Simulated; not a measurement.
# Dielectric response of CaO (110) films, part 6 of 7

How well do thin rocksalt CaO (110) films screen a perpendicular field?

Plane-wave DFT, PBE, built-in PAW (the session's first sound run).

So far, equivalent conductor thickness p/(ε₀AE) (Å): step 6 (response with the atoms held, 10 atoms, units 5) 7.49; step 22 (16 atoms, units 8, ions relaxed) 14.0; step 27 (18 atoms, units 9) 12.5; step 32 (24 atoms, units 12) 16.3; step 35 (24 atoms, units 12, ions relaxed) 20.5.

**38. Single point on the relaxed film, 32 atoms, units 16**

The next thickness, treated alike, so that differences show the interior and the faces cancel.

File input.yaml:

```yaml
crystal:
  lattice:
    - [3.40118362, 0.0, 0.0]
    - [0.0, 4.81, 0.0]
    - [0.0, 0.0, 43.5088771313]
  atoms:
    - { symbol: Ca, position: [0.5, 0.5, 0.2074489524] }
    - { symbol: O, position: [0.5, 0.0, 0.2081375453] }
    - { symbol: Ca, position: [0.0, 0.0, 0.2425750681] }
    - { symbol: O, position: [0.0, 0.5, 0.2421447038] }
    - { symbol: Ca, position: [0.5, 0.5, 0.2841373661] }
    - { symbol: O, position: [0.5, 0.0, 0.284520346] }
    - { symbol: Ca, position: [0.0, 0.0, 0.3226733329] }
    - { symbol: O, position: [0.0, 0.5, 0.3224184859] }
    - { symbol: Ca, position: [0.5, 0.5, 0.3623735212] }
    - { symbol: O, position: [0.5, 0.0, 0.3625332358] }
    - { symbol: Ca, position: [0.0, 0.0, 0.4015878651] }
    - { symbol: O, position: [0.0, 0.5, 0.4014888312] }
    - { symbol: Ca, position: [0.5, 0.5, 0.440990035] }
    - { symbol: O, position: [0.5, 0.0, 0.4410530818] }
    - { symbol: Ca, position: [0.0, 0.0, 0.4803193292] }
    - { symbol: O, position: [0.0, 0.5, 0.4802719459] }
    - { symbol: Ca, position: [0.5, 0.5, 0.5196806724] }
    - { symbol: O, position: [0.5, 0.0, 0.5197280522] }
    - { symbol: Ca, position: [0.0, 0.0, 0.5590099669] }
    - { symbol: O, position: [0.0, 0.5, 0.5589469172] }
    - { symbol: Ca, position: [0.5, 0.5, 0.5984121369] }
    - { symbol: O, position: [0.5, 0.0, 0.5985111679] }
    - { symbol: Ca, position: [0.0, 0.0, 0.6376264801] }
    - { symbol: O, position: [0.0, 0.5, 0.63746676] }
    - { symbol: Ca, position: [0.5, 0.5, 0.6773266672] }
    - { symbol: O, position: [0.5, 0.0, 0.6775815085] }
    - { symbol: Ca, position: [0.0, 0.0, 0.7158626359] }
    - { symbol: O, position: [0.0, 0.5, 0.715479651] }
    - { symbol: Ca, position: [0.5, 0.5, 0.7574249342] }
    - { symbol: O, position: [0.5, 0.0, 0.7578552973] }
    - { symbol: Ca, position: [0.0, 0.0, 0.7925510504] }
    - { symbol: O, position: [0.0, 0.5, 0.7918624564] }
kpoints:
  mp_grid: { grid: [8, 6, 1] }
hamiltonian:
  xc: pbe
scf:
  occupations: { method: fixed }
  convergence: { dr2_threshold: 1.0e-09 }
efield:
  axis: 3
  dipole_correction: true
  ramp_position: 0.97
  ramp_width: 0.06
output:
  eigenvalues: true
  dos: { projected: true, e_range: [-7, 7] }
  write_potential: true
  write_density: true
  volumetric_format: npy
checkpoint:
  write: end16.run
  compress: false
  write_wavefunctions: false
```

On the command line:

```
$ dft run input.yaml --threads 4 --pin off --max-ram 16384MiB --backend cpu --events-out ev --progress --plain --runs-dir out
```

Numbers of over 12 decimals in the logs are rounded to 6 here.

The program printed:

```text
[...]
Crystal: 32 atoms, lattice volume = 711.792 Å³
Basis set: ecut = 420 eV, 13863 PW (Γ)
Bands: 160, of which v1, the nominal top of the filled ones, is band 128 counted from 1 (127 counted from 0)
Symmetry: 4 space group operations
k-points: 20 of 48
[...]
k-point 0: bands = [... 124 lower, 3.3948, 3.3950, 3.7830, 3.7832, 6.0328, 6.0351, 6.9538, 7.1745, ... 28 higher]
  k-point 1: bands = [... 124 lower, 3.2631, 3.2733, 3.7465, 3.7466, 6.1792, 6.1813, 7.0727, 7.2797, ... 28 higher]
  k-point 2: bands = [... 124 lower, 3.2217, 3.2254, 3.6768, 3.6769, 6.5151, 6.5161, 7.4077, 7.5520, ... 28 higher]
  k-point 19: bands = [... 124 lower, 2.9072, 2.9072, 3.3286, 3.3286, 7.8643, 7.8643, 9.2419, 9.2420, ... 28 higher]
[key lines of the parts left out:]
SCF converged after 10 iterations
Free energy (F): -38200.538874 eV
Fermi energy:    3.783228 eV
Dipole field:    D = 0.000000 V/Å  (p = 0.000001 e·Å, saw-weighted, corrected)
Work function:   Φ+ = 3.6460 eV   Φ− = 3.6460 eV
```

Elapsed: 2 min, on 4 threads of Arm Neoverse V2, shared host; peak memory 3.7 GiB.

Running mean over 1.701 Å of the planar mean; the ramp of the sawtooth is left out. Table of electron's electrostatic potential energy less the highest filled level by z:

| z (Å) | electron's electrostatic potential energy less the highest filled level (eV) |
| --- | --- |
| 5.0 | 3.64 |
| 7.5 | 2.90 |
| 10.0 | -5.44 |
| 12.5 | -4.43 |
| 15.0 | -4.23 |
| 17.5 | -4.41 |
| 20.0 | -4.37 |
| 22.5 | -4.41 |
| 25.0 | -4.34 |
| 27.5 | -4.42 |
| 30.0 | -4.57 |
| 32.5 | -3.99 |
| 35.0 | -2.47 |
| 37.5 | 3.62 |

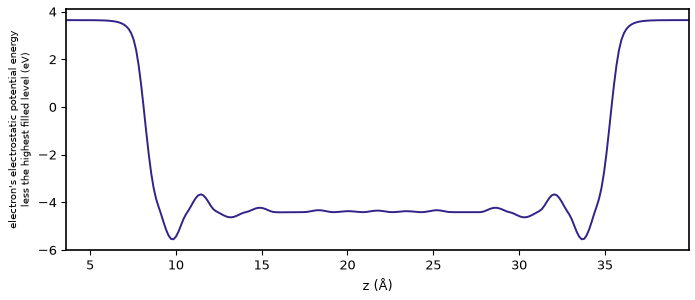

Electron's electrostatic potential energy less the highest filled level, plotted against z.

The gap is 2.25 eV, with the valence edge 3.65 eV and the conduction edge 1.40 eV under the upper vacuum level.

**39. Atoms held, 32 atoms, units 16, field 0.05 V/Å**

input.yaml, as its differences from that of step 38:

```diff
@@ -44,3 +44,3 @@
   occupations: { method: fixed }
-  convergence: { dr2_threshold: 1.0e-09 }
+  convergence: { dr2_threshold: 1.0e-10 }
 efield:
@@ -50,5 +50,4 @@
   ramp_width: 0.06
+  amplitude: 0.05
 output:
-  eigenvalues: true
-  dos: { projected: true, e_range: [-7, 7] }
   write_potential: true
@@ -56,5 +55 @@
   volumetric_format: npy
-checkpoint:
-  write: end16.run
-  compress: false
-  write_wavefunctions: false
```

The program printed:

```text
[...]
Crystal: 32 atoms, lattice volume = 711.792 Å³
Basis set: ecut = 420 eV, 13863 PW (Γ)
Bands: 160, of which v1, the nominal top of the filled ones, is band 128 counted from 1 (127 counted from 0)
Symmetry: 4 space group operations
k-points: 20 of 48
[...]
k-point 0: bands = [... 124 lower, 3.4225, 3.5544, 3.6225, 3.9439, 5.8148, 6.2499, 6.9286, 7.1662, ... 28 higher]
  k-point 1: bands = [... 124 lower, 3.2305, 3.4135, 3.5858, 3.9075, 5.9611, 6.3964, 7.0447, 7.2781, ... 28 higher]
  k-point 2: bands = [... 124 lower, 3.0808, 3.3719, 3.5158, 3.8379, 6.3014, 6.7275, 7.3610, 7.5660, ... 28 higher]
  k-point 19: bands = [... 124 lower, 2.7449, 3.0695, 3.1608, 3.4960, 7.6834, 8.0448, 9.0514, 9.1536, ... 28 higher]
[key lines of the parts left out:]
SCF converged after 15 iterations
Free energy (F): -38200.541280 eV
Fermi energy:    3.943915 eV
Dipole field:    D = 0.024473 V/Å  (p = 0.096267 e·Å, saw-weighted, corrected)
```

Elapsed: 2.3 min, on 4 threads; peak memory 3.6 GiB.

The dipole is 0.0963 e·Å, and the gap on the mesh 1.871 eV.

**40. Single point, 32 atoms, units 16, field -0.05 V/Å**

input.yaml, as its differences from that of step 39:

```diff
@@ -50,3 +50,3 @@
   ramp_width: 0.06
-  amplitude: 0.05
+  amplitude: -0.05
 output:
```

The program printed:

```text
[...]
Crystal: 32 atoms, lattice volume = 711.792 Å³
Basis set: ecut = 420 eV, 13863 PW (Γ)
Bands: 160, of which v1, the nominal top of the filled ones, is band 128 counted from 1 (127 counted from 0)
Symmetry: 4 space group operations
k-points: 20 of 48
[...]
k-point 0: bands = [... 124 lower, 3.4225, 3.5544, 3.6225, 3.9439, 5.8148, 6.2499, 6.9286, 7.1662, ... 28 higher]
  k-point 1: bands = [... 124 lower, 3.2305, 3.4135, 3.5858, 3.9075, 5.9611, 6.3964, 7.0447, 7.2781, ... 28 higher]
  k-point 2: bands = [... 124 lower, 3.0808, 3.3719, 3.5158, 3.8379, 6.3014, 6.7275, 7.3610, 7.5660, ... 28 higher]
  k-point 19: bands = [... 124 lower, 2.7449, 3.0695, 3.1608, 3.4960, 7.6834, 8.0448, 9.0514, 9.1536, ... 28 higher]
[key lines of the parts left out:]
SCF converged after 15 iterations
Free energy (F): -38200.541280 eV
Fermi energy:    3.943923 eV
Dipole field:    D = -0.024472 V/Å  (p = -0.096265 e·Å, saw-weighted, corrected)
```

It took 2.3 min on 4 threads; peak memory 3.6 GiB; 9.2 min of CPU time.

The dipole is -0.0963 e·Å, and the gap on the mesh 1.871 eV.

**41. Response with the atoms held, 32 atoms, units 16**

This step: plane-wave DFT, PBE, built-in PAW; response to a field along the normal, atoms held.

Local field over the applied field, running mean. From the potentials at -0.05 and 0.05 V/Å; running mean over 1.701 Å, taken twice. Table of local field over applied field by z:

| z (Å) | local field over applied field |
| --- | --- |
| 6 | 0.944 |
| 8 | 0.489 |
| 10 | 0.195 |
| 12 | 0.279 |
| 14 | 0.258 |
| 16 | 0.263 |
| 18 | 0.264 |
| 20 | 0.263 |
| 22 | 0.264 |
| 24 | 0.263 |
| 26 | 0.263 |
| 28 | 0.267 |
| 30 | 0.251 |
| 32 | 0.285 |
| 34 | 0.186 |
| 36 | 0.649 |
| 38 | 0.973 |

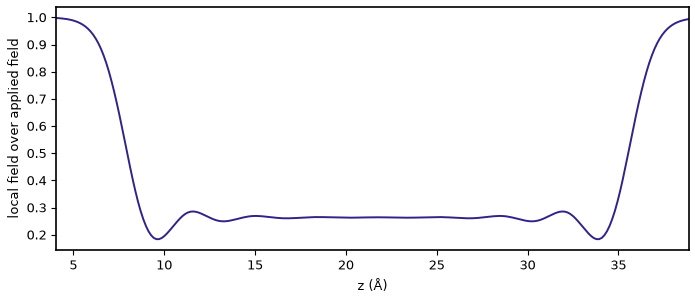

Local field over applied field, plotted against z.

The induced dipole is that of a conductor 21.30 Å thick.

**42. Electronic ε from the series**

This step: plane-wave DFT, PBE, built-in PAW; permittivity from the thickness series, atoms held.

Each added layer adds t(1 − 1/ε) to the dipole term, so the slope against thickness gives ε without a choice of where the film ends.

This step gave:

```
slope                : 0.7351
intercept of the fit : 2.573 Å
ε of the interior    : 3.776
```

The equivalent conductor thickness by distance between the outer atoms:

| distance between the outer atoms (Å) | equivalent conductor thickness (Å) |
| --- | --- |
| 6.62 | 7.49 |
| 8.34 | 8.66 |
| 11.76 | 11.2 |
| 13.47 | 12.5 |
| 18.61 | 16.3 |
| 25.46 | 21.3 |

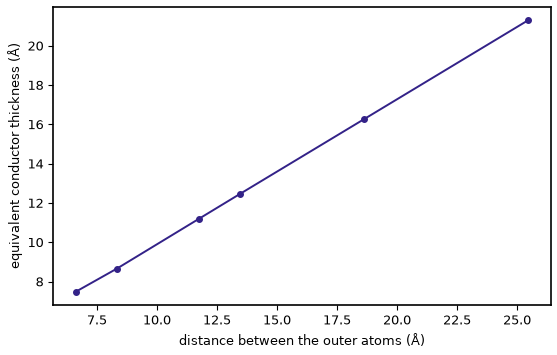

Equivalent conductor thickness against distance between the outer atoms.

By hand, from the thinnest and the thickest film: slope = (21.296 − 7.488) / (25.457 − 6.624) = 0.733, so ε = 1/(1 − 0.733) = 3.75.

**43. Static ε from the series**

This step: plane-wave DFT, PBE, built-in PAW; permittivity from the thickness series, atoms relaxed.

The same fit for the relaxed films. The nearer its slope lies to 1, the more ε hangs on small errors.

This step gave:

* slope: 0.9257
* intercept of the fit: 3.187 Å
* ε of the interior: 13.46

Equivalent conductor thickness against distance between the outer atoms:

| distance between the outer atoms (Å) | equivalent conductor thickness (Å) |
| --- | --- |
| 6.62 | 9.37 |
| 11.76 | 14.0 |
| 18.61 | 20.5 |

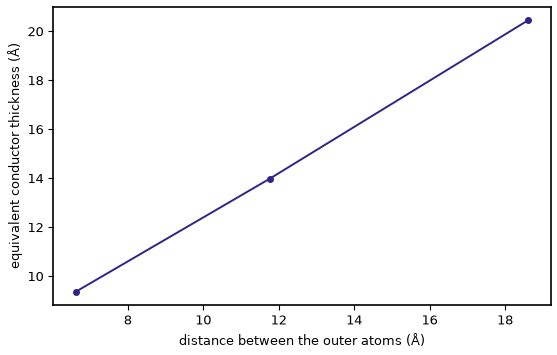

Equivalent conductor thickness, plotted against distance between the outer atoms.

By hand, from the thinnest and the thickest film: slope = (20.453 − 9.371) / (18.609 − 6.624) = 0.925, so ε = 1/(1 − 0.925) = 13.3. One nm of such a film has the capacitance of 3.9/13.3 = 0.29 nm of SiO₂ (its equivalent oxide thickness).

**44. The bulk crystal**

This step: plane-wave DFT, PBE, built-in PAW.

System of this step: rocksalt CaO. Symmetry: Fm-3m, No. 225, cubic system. The conventional cell has a = 4.810 Å, b = 4.810 Å, c = 4.810 Å, α = 90.00°, β = 90.00°, γ = 90.00°. Nearest to Ca lie 6 O at 2.40 Å. O has 6 Ca at 2.40 Å nearest. Farther neighbours and most contacts between anions are not listed.

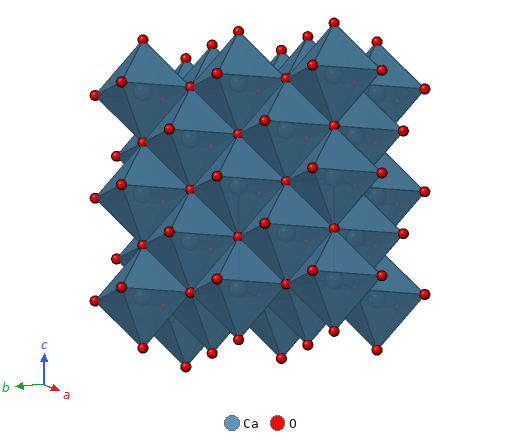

The cell of this step (calcium blue, oxygen red). 1×2×2 conventional cells are drawn. Some periodic images of atoms are drawn too.

Band edges are better read in the bulk than in a thin slab, where confinement and surface states shift them. The bulk run gives them against its mean potential.

File input.yaml:

```yaml
crystal:
  lattice:
    - [0.0, 2.405, 2.405]
    - [2.405, 0.0, 2.405]
    - [2.405, 2.405, 0.0]
  atoms:
    - { symbol: Ca, position: [0.0, 0.0, 0.0] }
    - { symbol: O, position: [0.5, 0.5, 0.5] }
kpoints:
  mp_grid: { grid: [10, 10, 10] }
  band_path: { path: [VBM, CBM], npoints: 1 }
hamiltonian:
  xc: pbe
scf:
  occupations: { method: fixed }
  convergence: { dr2_threshold: 1.0e-09 }
output:
  eigenvalues: true
checkpoint:
  write: bulk.run
  compress: false
  write_wavefunctions: false
```

The program printed:

```text
[...]
Crystal: 2 atoms, lattice volume = 27.821 Å³
Basis set: ecut = 420 eV, 537 PW (Γ)
Bands: 12, of which v1, the nominal top of the filled ones, is band 8 counted from 1 (7 counted from 0)
Symmetry: 48 space group operations
[...]
k-points: 47 of 1000
[...]
SCF iter   1: F=—  HF=-2387.721480 eV  |F-HF|=—  |Δ(HF+E_count)|=         —  Δρ=1.02e-3  dr2=2.17e-4  ethr=1.77e-3  ⟨swp⟩=4.5  Hψ=3312  notcnv=0  defer=9
[...]
SCF iter   9: F=-2387.721291 eV  HF=-2387.721291 eV  |F-HF|=4.42e-10  |Δ(HF+E_count)|=   2.08e-9  Δρ=1.36e-6  dr2=5.26e-10  ethr=6.25e-12  ⟨swp⟩=1.1  Hψ=1479  notcnv=0
SCF 1 converged in 9 iterations: F = -2387.721291 eV  dr2 = 5.26e-10
[...]
SCF converged after 9 iterations
Free energy (F): -2387.721291 eV
[...]
Internal energy: -2387.721291 eV  (E = F + TS)
E sigma→0 (E₀):  -2387.721291 eV
Fermi energy:    7.669408 eV
[...]
--- Band table (eV; the first three rows and the last of 47) ---
  k-point 0: bands = [... 4 lower, -7.8425, 7.6694, 7.6694, 7.6694, 12.3820, 13.9016, 13.9016, 13.9016]
  k-point 1: bands = [... 4 lower, -7.6981, 7.3114, 7.5324, 7.5324, 12.8385, 13.8672, 14.0711, 14.0711]
  k-point 2: bands = [... 4 lower, -7.3663, 6.5459, 7.2029, 7.2029, 13.7716, 13.9992, 14.5394, 14.5394]
  k-point 46: bands = [... 4 lower, -7.2624, 6.4749, 6.5109, 6.7541, 13.1929, 14.7983, 16.0270, 17.1953]
```

Wall time 0.61 s (4 threads); peak memory 0.25 GiB.

This step gave:

```
gap on the k-mesh                  : 3.655 eV
gap along the path                 : 3.655 eV
smallest direct gap along the path : 4.029 eV
gap, the smaller of path and mesh  : 3.655 eV
```

The gap is 3.66 eV.

**45. Band edges against the vacuum, levels PBE**

This step: plane-wave DFT, PBE, built-in PAW; band edges against the vacuum, bulk levels by PBE.

System of this step: CaO (110), 16 units. The cell holds 32 atoms: 16 Ca and 16 O. Cell: a = 3.401 Å, b = 4.810 Å, c = 43.509 Å, α = 90.0°, β = 90.0°, γ = 90.0°. It derives from CaO (rocksalt CaO). Vacuum lies along c.

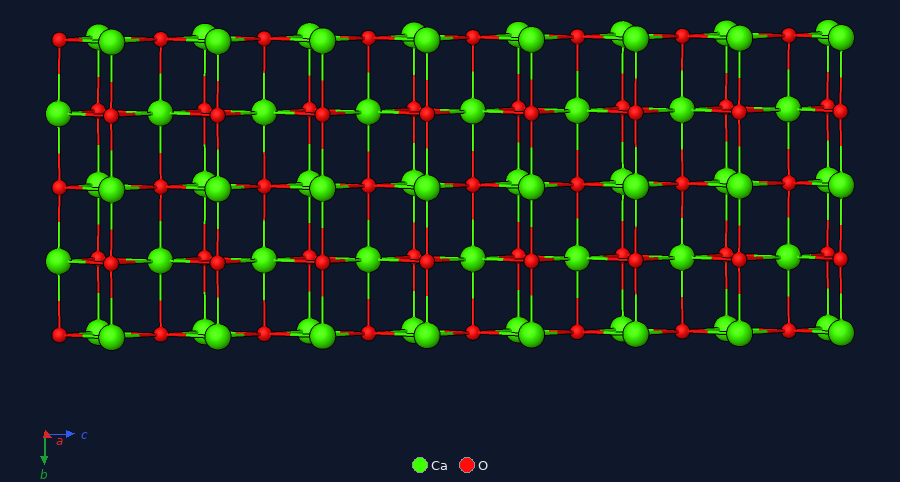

The cell of this step (calcium green, oxygen red). 1×2×1 cells are drawn. Some periodic images of atoms are drawn too.

The averaged potential in the middle of the thickest slab ties the bulk's levels to the vacuum level.

File align.yaml:

```yaml
surface:
  bulk: { run: bulk.run }
  slab: { run: end16.run, axis: 3 }
  face: plus
  period: 1.70059
```

On the command line:

```
$ dft align-bands align.yaml -- --threads 4 --pin off
```

The program printed:

```text
plus face
ionisation energy 4.157 eV
electron affinity 0.501 eV
  bulk: levels by pbe on the potential of pbe; from 20.90 to 22.60 Å its average varies by 0.0633 eV and climbs by -0.0000; the bulk's density to 0.83 % (its layers are strained against the bulk's: take a thicker slab or side, or run the bulk at their strain)
  vacuum: slopes by 0.0000 eV/Å; line-up 8.0227 eV
  the slab's own level stands +0.511 eV from the bulk's
  of the slab's run: its band edges are its mesh's, and a band can turn off it. A run with kpoints.band_path: { path: [VBM, CBM], npoints: 1 } finds the zone's; the potential's macroscopic average varies by 0.0633 eV from 20.904 to 22.605 Å, more than 0.03 eV: the crystal is too thin there to have an interior, or the window reaches out of it, or the period is not the layers'
```

Elapsed: 0.07 s, on 4 threads.

Numbers from this step:

```
ionisation energy : 4.157 eV
electron affinity : 0.5015 eV
slab level shift  : 0.5109 eV
```

Check by hand: ionisation energy less affinity, 4.16 − (0.50) = 3.66 eV, is the bulk gap at this level.

The program warns that the averaged potential varies by 0.06 eV in the slab's middle, which these edges carry as an error.

[end of part 6 of 7]

[Logs are printed without paths, hosts, clocks, repeated set-up lines and the standing remarks that a program may print on its own settings, such as how far it seeks lower states.]

[Hosts, paths, dates, database ids (printed as entryN), source tags and the programs' standing remarks are cut or masked in the printed files.]

[Maps of the electrostatic potential energy from the program leave out the sawtooth potential of an applied field or a dipole correction, so their vacuum need not be flat; planar profiles and work functions include it.]
